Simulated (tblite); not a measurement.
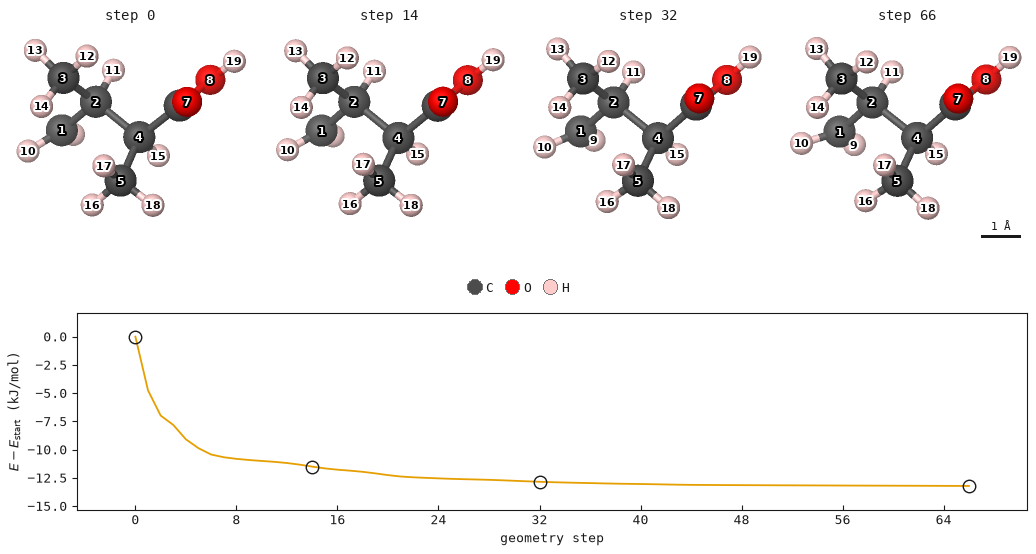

Frames of a relaxation of C$_{6}$H$_{11}$O$_{2}$ (multiplicity 2), marked on the history of the run. A ball-and-stick model, seen at a tilt.

These are results of tblite 0.8.0, GFN2-xTB geometry optimisation, gas phase, not measurements. 

What happens along the run?

Answer. The largest move after the best rigid fit is that of an H atom, 0.31 Å. By element the largest moves are H 0.31 Å, O 0.18 Å, C 0.05 Å. Some distances before and after: C–C 1.501 → 1.468 Å, C–C 1.549 → 1.578 Å, C–C 1.547 → 1.523 Å, C–H 1.108 → 1.088 Å. Bond angles that change, for instance: C–O–H 104.3° → 110.3°, C–C–H 106.7° → 110.7°, C–C–H 108.3° → 104.4°. After 66 geometry steps the energy has fallen by 13.2 kJ/mol. Cost: 0.6 s on 1 thread of Arm Neoverse N1, with other jobs on the host. From step 0 to 14: an H atom moves most (0.09 Å), energy −11.5 kJ/mol. From step 14 to 32: an H atom moves most (0.13 Å), energy −1.34 kJ/mol. From step 32 to 66: an H atom moves most (0.13 Å), energy −0.37 kJ/mol.

```
step  E − E(0), kJ/mol
   0              0.00
   1             -4.75
   2             -6.98
   3             -7.81
   4             -9.09
   5             -9.88
   6            -10.43
   7            -10.67
   8            -10.82
   9            -10.92
  10            -11.00
  13            -11.33
  16            -11.78
  19            -12.10
  22            -12.45
  25            -12.59
  28            -12.67
  31            -12.80
  34            -12.91
  37            -12.99
  39            -13.03
  42            -13.08
  45            -13.13
  48            -13.14
  51            -13.16
  54            -13.17
  57            -13.18
  60            -13.19
  63            -13.20
  66            -13.21
```
